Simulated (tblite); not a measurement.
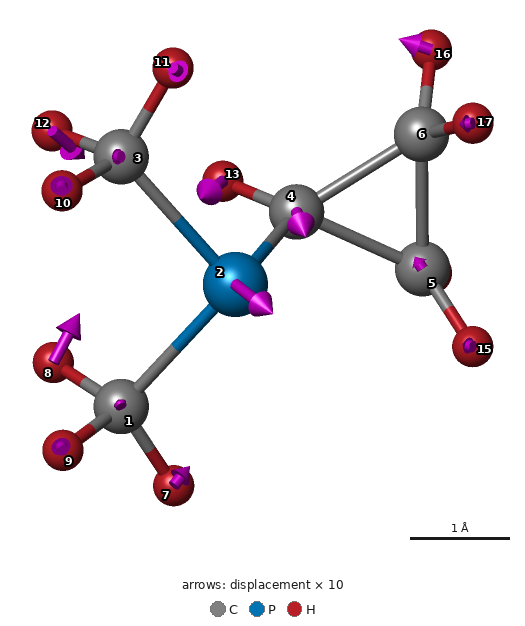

This is a relaxation of C5H11P. The starting structure is drawn; purple arrows show the displacements, 10 times their true length. The two geometries are superimposed by the best rigid fit.

Style: ball-and-stick. Shown at a tilt.

Level of theory: GFN2-xTB geometry optimisation, gas phase (tblite 0.8.0). 

What did the optimiser do to the structure, and how much energy did it gain?

Answer. The energy falls by 0.073 eV in 29 geometry steps. The atom that moves furthest after the best rigid fit is the P atom (0.071 Å). By element the largest moves are P 0.071 Å, H 0.061 Å, C 0.046 Å. Among the contacts that change: C–P 1.816 → 1.853 Å, C–H 1.107 → 1.088 Å, C–H 1.071 → 1.087 Å, C–C 1.507 → 1.492 Å. Among the angles between lasting bonds that change: C–P–C 100.6° → 98.0°, C–P–C 99.9° → 97.6°, H–C–H 107.3° → 109.5°.

The GFN2-xTB geometry optimisation behind this (17 atoms in its input) took 0.16 s on one thread of Arm Neoverse V1, with a peak memory of 0.18 GiB. The host was shared with other jobs, which can slow a run.
